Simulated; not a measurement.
**VGe2N4 monolayer in a perpendicular field**

What dipole does a perpendicular field induce in the VGe2N4 monolayer, and does the gap follow? A positive field points along +c.

Method: plane-wave DFT, PBE-D3(BJ), built-in PAW.

### Step 1. The structure

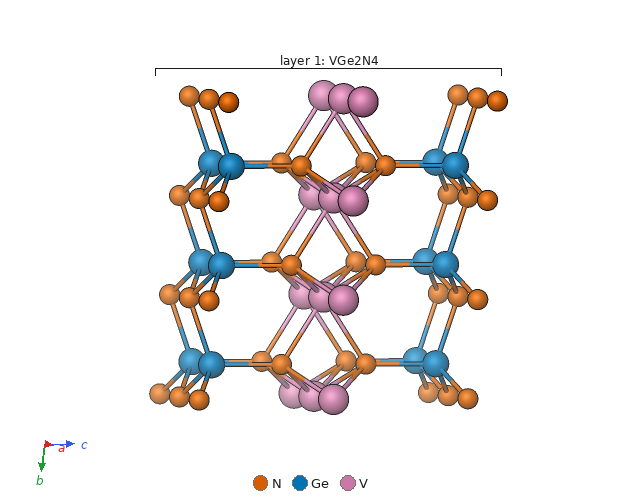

The starting structure, seen from the side, with the c axis across the page (nitrogen orange, germanium blue, vanadium pink). 2×3×1 cells are drawn. Bonds to atoms that aren't drawn are left out. Some periodic images of atoms are drawn too.

The cell holds 7 atoms: 4 N, 2 Ge and 1 V. Its edges and angles: a = 3.020 Å, b = 3.020 Å, c = 45.176 Å, α = 90.0°, β = 90.0°, γ = 120.0°. Vacuum lies along c.

Structure file:

```cif
data_structure
_symmetry_space_group_name_H-M 'P 1'
_symmetry_Int_Tables_number 1
_cell_length_a 3.0200
_cell_length_b 3.0200
_cell_length_c 45.1758
_cell_angle_alpha 90.000
_cell_angle_beta 90.000
_cell_angle_gamma 120.000
_cell_volume 356.82
loop_
_atom_site_label
_atom_site_type_symbol
_atom_site_fract_x
_atom_site_fract_y
_atom_site_fract_z
_atom_site_occupancy
N1 N 0.00000 0.00000 0.42169 1
Ge2 Ge 0.33333 0.66667 0.43470 1
N3 N 0.33333 0.66667 0.47543 1
V4 V 0.00000 0.00000 0.50000 1
N5 N 0.33333 0.66667 0.52457 1
Ge6 Ge 0.33333 0.66667 0.56530 1
N7 N 0.00000 0.00000 0.57831 1
```

### Step 2. Relaxation

The starting cell is a guess, so the in-plane lattice and the atoms are relaxed first, with the slab cut off from its images along the normal.

input.yaml reads:

```yaml
crystal:
  lattice:
    - [3.02, 0.0, 0.0]
    - [-1.51, 2.6153967194, 0.0]
    - [0.0, 0.0, 45.1757585684]
  atoms:
    - { symbol: "N", position: [0.0, 0.0, 0.4216863336] }
    - { symbol: Ge, position: [0.3333333333, 0.6666666667, 0.4346969425] }
    - { symbol: "N", position: [0.3333333333, 0.6666666667, 0.4754267511] }
    - { symbol: V, position: [0.0, 0.0, 0.5], spin: 1.0 }
    - { symbol: "N", position: [0.3333333333, 0.6666666667, 0.5245732489] }
    - { symbol: Ge, position: [0.3333333333, 0.6666666667, 0.5653030575] }
    - { symbol: "N", position: [0.0, 0.0, 0.5783136664] }
  periodic: [true, true, false]
magnetization:
  spin_polarized: true
kpoints:
  mp_grid: { grid: [12, 12, 1] }
hamiltonian:
  xc: pbe
  dispersion: d3bj
scf:
  occupations: { method: fermi_dirac, width: 0.05 }
  convergence: { dr2_threshold: 1.0e-09 }
relax:
  f_tol: 0.004
  max_steps: 90
  cell: {}
output:
  write_potential: true
  write_density: true
  volumetric_format: npy
```

The run is started by

```console
dft run input.yaml --threads 4 --pin off --max-ram 6144MiB --backend cpu --events-out ev --progress --plain --runs-dir out
```

Numbers of over 12 decimals in the logs are rounded to 6 here.

The program printed:

```text
Warning: relax.cell: scf.convergence.dr2_threshold = 1e-9 eV is looser than the 2.40070075109e-10 eV advised for a relaxation that steers and ends on the stress (1e-10 eV for each atom of the cell: 7, times the square of relax.cell.stress_2d_tol = 0.05 N/m over 17.1 Å (the atoms' height at the walk's start and 5 Å past either face), 2.928e-2 GPa, over a crystal's default 0.05). What an SCF threshold leaves in a stress goes as its square root, and in the free energy as the threshold itself, and one threshold admits the most on a small cell: [figures from the program's tests cut] Set scf.convergence.dr2_threshold to 2.40070075109e-10 eV or tighter. [rest of the remark cut]
Engine: dft, aarch64-unknown-linux-gnu
Pseudopotentials: kind: paw
Pseudopotential: N, paw, valence charge 5, recommended cutoff 420 eV (normal), N.paw
Pseudopotential: Ge, paw, valence charge 14, recommended cutoff 420 eV (normal), Ge.paw
Pseudopotential: V, paw, valence charge 13, recommended cutoff 420 eV (normal), V.paw
Functional definition: PBE
  parameter kappa = 0.804
  parameter beta = 0.066725
  exchange = pbe_x(kappa = kappa, mu = beta*pi^2/3)
  correlation = pbe_c(beta = beta)
Crystal: 7 atoms, lattice volume = 356.821 Å³
Basis set: ecut = 420 eV, 6859 PW (Γ), exchange–correlation on 48×48×640 points (8 copies of the dense FFT grid, shifted against one another)
Bands: 38, of which v1, the nominal top of the filled ones, is band 31 counted from 1 (30 counted from 0)
Symmetry: 12 space group operations
Space group: P-6m2 (ITA 187), of the structure as read, at distance tolerance 7.1e-5 Å
Magnetic group: BNS 187.209 (UNI 1439), of the structure as read, at distance tolerance 7.1e-5 Å
k-points: 19 of 144 (time reversal used)
Non-local potential: N, projectors of the file, l = 0: 2, l = 1: 2, l = 2: 1
Non-local potential: Ge, projectors of the file, l = 0: 2, l = 1: 2, l = 2: 3, l = 3: 1
Non-local potential: V, projectors of the file, l = 0: 3, l = 1: 2, l = 2: 3, l = 3: 1
PAW form: soft (Blöchl's): semilocal exchange-correlation on the pseudo side does not see the compensation charge
PAW one-centre angular grid: N, 110 points (default); XC on 64 Gauss nodes
PAW one-centre angular grid: Ge, 590 points (default); XC on 64 Gauss nodes
PAW one-centre angular grid: V, 590 points (default); XC on 64 Gauss nodes
Initial density: superposition of atomic densities (neutral atoms: chi_scale 0, normalization atom)
Starting moments: Σ|m| = 1 μB on 1 of 7 sites
Initial wavefunctions: pseudopotential atomic-orbital guess
Functional: x = pbe(κ = 0.804, μ = 0.219515), c = pbe(β = 0.066725)
SCF iter   1: F=—  HF=-13049.983767 eV  |F-HF|=—  |Δ(HF+E_count)|=         —  Δρ=4.46e-2 (↑4.46e-2 ↓4.31e-2)  dr2=3.09e1  dr2_m=5.77e-2  M=0.857 μB ∫|m|=0.949 μB  β_m=0.30  ethr=3.10e-3  ⟨swp⟩=14.0  Hψ=9641  notcnv=0
Mixer restart at iter 1: flushing history
preconditioner: auto → LDOS  [metal: Δε(μ)=0.085 eV  Ē_g=16.930 eV  σ=0.050 eV  W_gap=0.36  n_scr=28 (ndim 8)  ℏωp=14.3 eV  f_vac=0.764  D(μ)=1.55/eV (n_scr^D=12)]
spin=Collinear: LDOS preconditioning applied to the charge; magnetization (m = ρ↑ − ρ↓) channel mixes plain (no charge-response kernel on spin).
SCF iter   2: F=—  HF=-13042.214795 eV  |F-HF|=—  |Δ(HF+E_count)|=    7.77e0  Δρ=1.63e-2 (↑1.61e-2 ↓1.63e-2)  dr2=3.92e0  dr2_m=2.24e-2  M=0.884 μB ∫|m|=1.007 μB  β_m=0.37  ethr=3.10e-3  ⟨swp⟩=4.5  Hψ=4146  notcnv=0  defer=57
preconditioner: auto → Resta (q_TF=auto, 2.033 Å⁻¹)  ε∞=1.7  [insulator: Δε(μ)=0.116 eV  Ē_g=17.329 eV  σ=0.050 eV  W_gap=0.51  n_scr=28 (ndim 8)  ℏωp=14.3 eV  f_vac=0.768  D(μ)=1.38/eV (n_scr^D=12)  ε∞_Penn≈1.7  vacuum switching on, ρ_ref=2.2e-2 e/Å³]
spin=Collinear: Resta preconditioning applied to the charge; magnetization (m = ρ↑ − ρ↓) channel mixes plain (no charge-response kernel on spin).
SCF iter   3: F=—  HF=-13041.152087 eV  |F-HF|=—  |Δ(HF+E_count)|=    1.06e0  Δρ=7.91e-3 (↑7.91e-3 ↓7.37e-3)  dr2=3.41e-1  dr2_m=1.25e-2  M=0.897 μB ∫|m|=1.058 μB  β_m=0.43  ethr=3.10e-3  ⟨swp⟩=3.0  Hψ=3249  notcnv=0  defer=57
SCF iter   4: F=—  HF=-13041.288673 eV  |F-HF|=—  |Δ(HF+E_count)|=   1.37e-1  Δρ=4.01e-3 (↑3.84e-3 ↓4.01e-3)  dr2=8.80e-2  dr2_m=4.86e-3  M=0.914 μB ∫|m|=1.079 μB  β_m=0.61  ethr=5.59e-4  ⟨swp⟩=3.3  Hψ=2998  notcnv=0  defer=57
SCF iter   5: F=—  HF=-13041.351551 eV  |F-HF|=—  |Δ(HF+E_count)|=         —  Δρ=1.63e-3 (↑1.63e-3 ↓1.36e-3)  dr2=3.15e-2  dr2_m=3.94e-3  M=0.975 μB ∫|m|=1.180 μB  β_m=0.61  ethr=1.44e-4  ⟨swp⟩=3.7  Hψ=3253  notcnv=0  defer=57
SCF iter   6: F=—  HF=-13041.356757 eV  |F-HF|=—  |Δ(HF+E_count)|=   5.21e-3  Δρ=1.31e-3 (↑1.31e-3 ↓1.21e-3)  dr2=5.35e-2  dr2_m=8.13e-4  M=0.972 μB ∫|m|=1.188 μB  β_m=0.46  ethr=5.16e-5  ⟨swp⟩=3.6  Hψ=3397  notcnv=0  defer=57
SCF iter   7: F=—  HF=-13041.348691 eV  |F-HF|=—  |Δ(HF+E_count)|=   8.07e-3  Δρ=5.68e-4 (↑5.68e-4 ↓4.22e-4)  dr2=2.44e-3  dr2_m=5.64e-4  M=0.977 μB ∫|m|=1.194 μB  β_m=0.73  ethr=5.16e-5  ⟨swp⟩=2.3  Hψ=2016  notcnv=0  defer=57
SCF iter   8: F=—  HF=-13041.348776 eV  |F-HF|=—  |Δ(HF+E_count)|=   8.48e-5  Δρ=1.74e-4 (↑1.59e-4 ↓1.74e-4)  dr2=4.10e-5  dr2_m=7.16e-5  M=0.982 μB ∫|m|=1.210 μB  β_m=0.68  ethr=4.00e-6  ⟨swp⟩=3.2  Hψ=2854  notcnv=0  defer=57
SCF iter   9: F=—  HF=-13041.348689 eV  |F-HF|=—  |Δ(HF+E_count)|=   8.72e-5  Δρ=7.09e-5 (↑4.34e-5 ↓7.09e-5)  dr2=1.56e-5  dr2_m=7.71e-6  M=0.983 μB ∫|m|=1.214 μB  β_m=0.84  ethr=6.73e-8  ⟨swp⟩=3.7  Hψ=3518  notcnv=0  defer=57
SCF iter  10: F=—  HF=-13041.348691 eV  |F-HF|=—  |Δ(HF+E_count)|=   2.05e-6  Δρ=1.59e-5 (↑1.59e-5 ↓1.19e-5)  dr2=3.24e-6  dr2_m=6.38e-8  M=0.984 μB ∫|m|=1.217 μB  β_m=0.75  ethr=2.55e-8  ⟨swp⟩=3.5  Hψ=3353  notcnv=0  defer=57
SCF iter  11: F=—  HF=-13041.348690 eV  |F-HF|=—  |Δ(HF+E_count)|=   6.38e-7  Δρ=6.02e-6 (↑6.02e-6 ↓3.87e-6)  dr2=3.63e-7  dr2_m=2.57e-8  M=0.984 μB ∫|m|=1.217 μB  β_m=0.69  ethr=5.31e-9  ⟨swp⟩=2.8  Hψ=2805  notcnv=0  defer=57
SCF iter  12: F=—  HF=-13041.348690 eV  |F-HF|=—  |Δ(HF+E_count)|=   2.92e-8  Δρ=2.94e-6 (↑2.94e-6 ↓2.25e-6)  dr2=6.05e-8  dr2_m=6.62e-9  M=0.984 μB ∫|m|=1.217 μB  β_m=0.72  ethr=5.95e-10  ⟨swp⟩=3.8  Hψ=3569  notcnv=0  defer=57
SCF iter  13: F=—  HF=-13041.348690 eV  |F-HF|=—  |Δ(HF+E_count)|=   1.73e-9  Δρ=6.85e-7 (↑5.78e-7 ↓6.85e-7)  dr2=2.82e-9  dr2_m=7.45e-10  M=0.984 μB ∫|m|=1.217 μB  β_m=0.74  ethr=9.93e-11  ⟨swp⟩=3.1  Hψ=2926  notcnv=0  defer=57
SCF iter  14: F=—  HF=-13041.348690 eV  |F-HF|=—  |Δ(HF+E_count)|=  5.33e-10  Δρ=3.07e-7 (↑3.07e-7 ↓1.97e-7)  dr2=8.80e-10  dr2_m=5.45e-11  M=0.984 μB ∫|m|=1.217 μB  β_m=0.70  ethr=4.62e-12  ⟨swp⟩=3.3  Hψ=2983  notcnv=0  defer=57
[...]
relax step   7: F+E_penalty+E_count = -13041.45160781 eV  Δ(F+E_penalty+E_count) = +4.981e-3 eV  max|allowed force component| = 8.708e-4 eV/Å  Δτ_max = 0.0000 Å  P = -0.119 N/m  Ω = 348.555 Å³  fix = [c, alpha, beta]  reactions: c -0.000 N/m  stress off target by 1.19e-1 N/m on what of the cell is left free  SCF on the basis re-selected at this cell (its energy is not comparable with the rows above)  (8 SCF iters)
[...]
relax step   8: F+E_penalty+E_count = -13041.45172180 eV  Δ(F+E_penalty+E_count) = -1.140e-4 eV  max|allowed force component| = 1.050e-3 eV/Å  Δτ_max = 0.0005 Å  P = -0.006 N/m  Ω = 348.408 Å³  energy of the carried Pulay correction = +1.016e-4 eV  fix = [c, alpha, beta]  reactions: c -0.000 N/m  (8 SCF iters, accepted)
iter 1 solved again at ethr=8.09e-8 eV; its pass at ethr=3.10e-3 eV (dr2=4.93e-5 eV) is discarded
SCF iter   1: F=—  HF=-13041.451604 eV  |F-HF|=—  |Δ(HF+E_count)|=         —  Δρ=5.52e-7 (↑5.52e-7 ↓5.11e-7)  dr2=1.79e-9  dr2_m=6.20e-11  M=0.967 μB ∫|m|=1.191 μB  β_m=0.65  ethr=8.09e-8  ⟨swp⟩=7.0  Hψ=16607  notcnv=0
eigensolver tolerance schedule: the retry pair's looser diagonalisation over-reported the residual by 27543.41 of it (diagonalisation noise at 2.55 of the residual, at the tolerance the schedule requests for it); recorded, not acted on — ethr = c·dr2/N_el stays at c = 1.0e-1
preconditioner: auto → Resta (q_TF=auto, 2.041 Å⁻¹)  ε∞=1.7  [insulator: Δε(μ)=0.196 eV  Ē_g=17.151 eV  σ=0.050 eV  W_gap=0.63  n_scr=28 (ndim 8)  ℏωp=14.5 eV  f_vac=0.768  D(μ)=0.56/eV (n_scr^D=6)  ε∞_Penn≈1.7  vacuum switching on, ρ_ref=2.1e-2 e/Å³]
spin=Collinear: Resta preconditioning applied to the charge; magnetization (m = ρ↑ − ρ↓) channel mixes plain (no charge-response kernel on spin).
SCF iter   2: F=—  HF=-13041.451665 eV  |F-HF|=—  |Δ(HF+E_count)|=   6.10e-5  Δρ=5.34e-7 (↑5.34e-7 ↓4.91e-7)  dr2=3.37e-9  dr2_m=2.84e-11  M=0.967 μB ∫|m|=1.191 μB  β_m=0.30  ethr=2.94e-12  ⟨swp⟩=6.2  Hψ=6174  notcnv=0
SCF iter   3: F=—  HF=-13041.451665 eV  |F-HF|=—  |Δ(HF+E_count)|=   1.85e-9  Δρ=2.93e-7 (↑2.93e-7 ↓2.63e-7)  dr2=4.00e-10  dr2_m=1.07e-11  M=0.967 μB ∫|m|=1.191 μB  β_m=0.65  ethr=2.94e-12  ⟨swp⟩=2.2  Hψ=2464  notcnv=0
SCF iter   4: F=—  HF=-13041.451665 eV  |F-HF|=—  |Δ(HF+E_count)|=  3.66e-10  Δρ=1.44e-7 (↑1.41e-7 ↓1.44e-7)  dr2=5.45e-10  dr2_m=1.27e-12  M=0.967 μB ∫|m|=1.191 μB  β_m=0.56  ethr=1.00e-12  ⟨swp⟩=3.2  Hψ=3138  notcnv=0
SCF iter   5: F=—  HF=-13041.451665 eV  |F-HF|=—  |Δ(HF+E_count)|=  5.13e-10  Δρ=8.78e-8 (↑8.78e-8 ↓7.69e-8)  dr2=5.62e-11  dr2_m=7.48e-13  M=0.967 μB ∫|m|=1.191 μB  β_m=0.64  ethr=1.00e-12  ⟨swp⟩=3.6  Hψ=2981  notcnv=0
SCF iter   6: F=-13041.451665 eV  HF=-13041.451665 eV  |F-HF|=1.13e-10  |Δ(HF+E_count)|=  6.18e-11  Δρ=1.18e-7 (↑1.18e-7 ↓1.01e-7)  dr2=3.06e-10  dr2_m=6.87e-13  M=0.967 μB ∫|m|=1.191 μB  ethr=1.00e-12  ⟨swp⟩=12.9  Hψ=10372  notcnv=0
SCF 9 converged in 6 iterations: F = -13041.451665 eV  dr2 = 3.06e-10
relax step   9: F+E_penalty+E_count = -13041.45166491 eV  Δ(F+E_penalty+E_count) = +5.689e-5 eV  max|allowed force component| = 1.044e-3 eV/Å  Δτ_max = 0.0000 Å  P = -0.007 N/m  Ω = 348.408 Å³  fix = [c, alpha, beta]  reactions: c -0.000 N/m  stress off target by 7.10e-3 N/m on what of the cell is left free  SCF on the basis re-selected at this cell (its energy is not comparable with the rows above)  (6 SCF iters)
basis re-selected at this cell: Δ(F+E_penalty+E_count) = +5.689e-5 eV, ΔP = -0.001 N/m vs the last step (what re-selecting the basis moved, of the pressure what is left beyond the Pulay correction that the steps carried, after the strain that the cell walked since its last selection, with what the two solves' SCF thresholds leave and, on support functions, any second-order correction that the steps lacked; it is no m [...]
WARN: The output density's exchange-correlation potential varies sharply where the density is thin. Do not read a vacuum level from v_tot or v_xc, or from such a field of the output density. On a cell that repeats whose density bears no net charge and no dipole along the vacuum's axis use v_es (v_loc + v_h of the components); under efield.dipole_correction with no amplitude use v_es + v_field, which holds any externa [...]
SCF converged after 6 iterations
Magnetization: 0.9666 μB (30.9833 up, 30.0167 down)
Absolute magnetization: 1.1907 μB (∫|ρ↑−ρ↓|, with the PAW one-centre terms)
Spin contamination: 0.0156 ħ² per cell (⟨S²⟩ above its minimum at these occupations)
Per-site moments (μB) at R_I (Å): [(0.00301767, 0.759584), (0.00289304, 0.759584), (-0.048081, 0.774463), (0.756669, 0.850475), (-0.048081, 0.774463), (0.00289304, 0.759584), (0.00301767, 0.759584)]
Free energy (F): -13041.451665 eV
Harris-Foulkes:  -13041.451665 eV  (|F-HF|=1.13e-10)
Internal energy: -13041.446000 eV  (E = F + TS)
E sigma→0 (E₀):  -13041.448832 eV
Entropy (-TS):   -0.005665 eV (-0.809 meV/atom)
Fermi energy:    -5.837238 eV
--- Per-component energies (eV) ---
  E_band       = -1455.847121
  E_kinetic    = 1081.924986
  E_local      = -368587.894105  (includes V_loc(G=0)·N_el)
  E_nonlocal   = 981.488110
  E_hartree    = 183289.306136
  E_xc         = -521.788890
  E_vxc        = -600.330638  (∫ρ·V_xc dr)
  E_paw        = -5667.356153  (= ΣΔE_a)
  E_vpaw       = -909.646567  (= ΣTr[D̂ρ^β])
  E_aug_tail   = 0.001033  (compensation charges beyond the density's cutoff)
  E_ewald      = 176384.510991
  E_disp       = -1.638108  (pairwise vdW)
  E_smearing   = -0.005665  (= −TS)
  E_closure    = -0.000000  (closes the sum)
  Σ components = -13041.451665   (vs F -13041.451665, Δ=0.00e0)
--- Forces (eV/Å), atoms counted from 1 ---
  atom   1  N     -0.00000000    -0.00000000     0.00078160
  atom   2  Ge     0.00000000     0.00000000    -0.00104368
  atom   3  N      0.00000000    -0.00000000     0.00015055
  atom   4  V     -0.00000000    -0.00000000    -0.00000000
  atom   5  N     -0.00000000    -0.00000000    -0.00015055
  atom   6  Ge     0.00000000     0.00000000     0.00104368
  atom   7  N     -0.00000000    -0.00000000    -0.00078160
  max |Σ_I F_I| component: 6.29e-16 eV/Å
--- 2D stress c σ (N/m, compression-positive) ---
       -0.007105       0.000000       0.000000
        0.000000      -0.007105      -0.000000
        0.000000      -0.000000      -0.000000
  P = ½ c Tr σ = -0.0071 N/m
--- Band table (eV; the first three rows and the last of 38) ---
  k-point 0 ↑: bands = [... 27 lower, -7.7914, -7.7914, -7.2042, -5.8834, -3.5531, -3.5531, -3.5119, -3.3447, ... 3 higher]
  k-point 1 ↑: bands = [... 27 lower, -7.9769, -7.9003, -7.0634, -5.8729, -3.7647, -3.7638, -3.4259, -3.4259, ... 3 higher]
  k-point 2 ↑: bands = [... 27 lower, -8.2807, -8.1755, -7.1019, -6.1161, -3.9633, -3.8787, -3.6498, -3.1165, ... 3 higher]
  k-point 18 ↓: bands = [... 27 lower, -9.1194, -7.9404, -7.4335, -5.5278, -4.1610, -3.1096, -2.6963, -2.6390, ... 3 higher]
  the weakly bound empty levels are not read free of the cell's end (no_gap_told)
--- Relaxed structure (7 steps of the walk, 6 accepted, 2 SCFs on fresh bases) ---
  F+E_penalty+E_count = -13041.45166491 eV   max|allowed force component| = 1.044e-3 eV/Å   (the final SCF, on the basis selected at the relaxed cell)
  cell:  # Å, volume = 348.4078 Å³
    - [2.984186, 0, 0]
    - [-1.492093, 2.584381, 0]
    - [0, 0, 45.1757585684]
  atoms:
    - { symbol: N, position: [1.1320578549471036e-17, -5.135725556199064e-17, 0.418987] }
    - { symbol: Ge, position: [0.333333, 0.666667, 0.433373] }
    - { symbol: N, position: [0.333333, 0.666667, 0.474933] }
    - { symbol: V, position: [1.0573552618554993e-17, -5.135725556199064e-17, 0.500000] }
    - { symbol: N, position: [0.333333, 0.666667, 0.525067] }
    - { symbol: Ge, position: [0.333333, 0.666667, 0.566627] }
    - { symbol: N, position: [9.826526687638938e-18, -5.135725556199064e-17, 0.581013] }
```

The job ended after 4.7 min (4 threads of Arm Neoverse N1, shared host; peak memory 0.96 GiB; 18 min of CPU time).

The steps of the relaxation:

| step | energy less that of the first step (eV) | largest force component (eV/Å) | volume (Å³) |
| --- | --- | --- | --- |
| 1 | 0.0000 | 0.5269 | 356.82 |
| 2 | -0.0957 | 0.6595 | 347.11 |
| 3 | -0.1057 | 0.2698 | 348.49 |
| 4 | -0.1078 | 0.0113 | 348.60 |
| 5 | -0.1079 | 0.0133 | 348.56 |
| 6 | -0.1079 | 0.0004 | 348.55 |
| 7* | -0.1029 | 0.0009 | 348.55 |
| 8 | -0.1030 | 0.0010 | 348.41 |
| 9* | -0.1030 | 0.0010 | 348.41 |

Relaxation steps marked * repeat the geometry before them on a plane-wave basis chosen anew for their cell, so energy and pressure can jump there. Relaxation step 5 was tried and not accepted.

The run keeps the 12 symmetry operations that it works with, so distortions that break them were not tested.

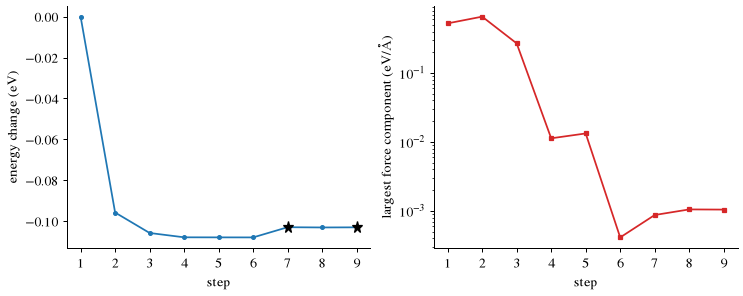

Energy and largest force along the relaxation. Stars mark steps on a basis chosen anew.

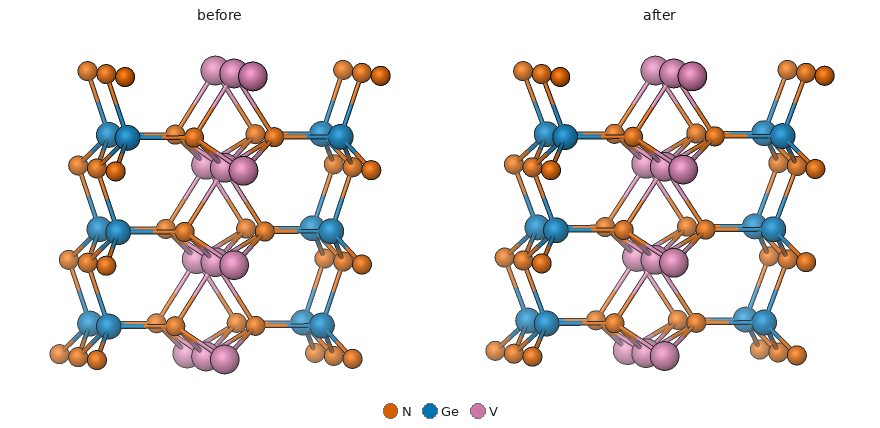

Before and after, at one scale. Bonds to atoms that aren't drawn are left out.

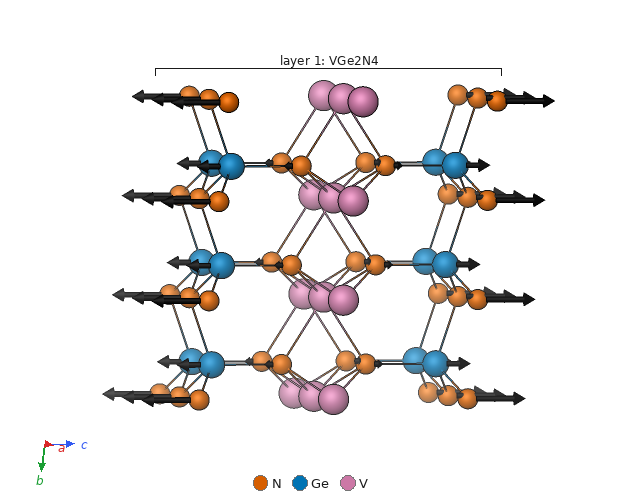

Displacements in the relaxation, exaggerated, measured against the changing cell; the longest in the cell stands for 0.12 Å. Bonds to atoms that aren't drawn are left out. 2×3×1 cells are drawn. Some periodic images of atoms are drawn too.

| cell as run | before | after | change |
| --- | --- | --- | --- |
| a (Å) | 3.020 | 2.984 | -1.2 % |
| b (Å) | 3.020 | 2.984 | -1.2 % |

The atoms that moved most (Å, along periodic axes as changes of fractional coordinates times the final cell, across vacuum about the mean position):

| atom | dx | dy | dz | length |
| --- | --- | --- | --- | --- |
| N7 | 0.000 | 0.000 | 0.122 | 0.122 |
| N1 | 0.000 | 0.000 | -0.122 | 0.122 |
| Ge6 | 0.000 | 0.000 | 0.060 | 0.060 |
| Ge2 | 0.000 | 0.000 | -0.060 | 0.060 |
| N5 | 0.000 | 0.000 | 0.022 | 0.022 |
| N3 | 0.000 | 0.000 | -0.022 | 0.022 |

The relaxed structure:

```cif
data_structure
_symmetry_space_group_name_H-M 'P 1'
_symmetry_Int_Tables_number 1
_cell_length_a 2.9842
_cell_length_b 2.9842
_cell_length_c 45.1758
_cell_angle_alpha 90.000
_cell_angle_beta 90.000
_cell_angle_gamma 120.000
_cell_volume 348.41
loop_
_atom_site_label
_atom_site_type_symbol
_atom_site_fract_x
_atom_site_fract_y
_atom_site_fract_z
_atom_site_occupancy
N1 N 0.00000 0.00000 0.41899 1
Ge2 Ge 0.33333 0.66667 0.43337 1
N3 N 0.33333 0.66667 0.47493 1
V4 V 0.00000 0.00000 0.50000 1
N5 N 0.33333 0.66667 0.52507 1
Ge6 Ge 0.33333 0.66667 0.56663 1
N7 N 0.00000 0.00000 0.58101 1
```

Numbers from this step:

| Property | Result |
| --- | --- |
| energy at zero smearing | -13041.4488 eV |
| total moment | 0.9666 μB |
| site moments | 0.003018, 0.002893, -0.04808, 0.7567, -0.04808, 0.002893, 0.003018 μB |

(Continued in part 2 of 3.)

[Logs are printed without paths, hosts, clocks, repeated set-up lines and the standing remarks that a program may print on its own settings, such as how far it seeks lower states.]

[Hosts, paths, dates, database ids (printed as entryN), source tags and the programs' standing remarks are cut or masked in the printed files.]

[Maps of the electrostatic potential energy from the program leave out the sawtooth potential of an applied field or a dipole correction, so their vacuum need not be flat; planar profiles and work functions include it.]
